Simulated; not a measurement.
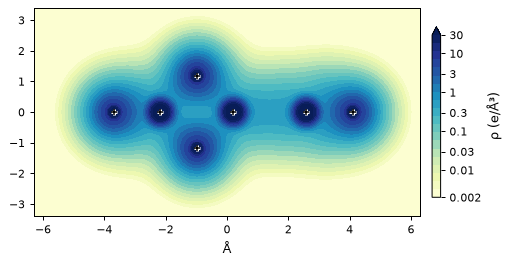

The electron density on a plane through atoms (crosses mark nuclei in the plane).

All numbers below come from RKS PBE0-D4/def2-TZVP.

Candidates:
A. CuH₄P
B. O₆Si₃
C. C₂H₇GaO

### Which system is this?

Candidate B: O₆Si₃ on the plane of atoms Si1, O5 and Si3, which holds Si and O. Si–O (1.51 Å): ρ is about 1.5 e/Å³ halfway. Si–Si (2.38 Å): ρ at the midpoint is about 0.51 e/Å³.

Run times: 3 timed runs behind this (PBE0-D4/def2-TZVP single point; inputs of 6 to 11 atoms) took 0.7 to 6 s of wall time each, on 4 threads of Intel Xeon 6975P-C. The hosts were shared, and the program was a development build.
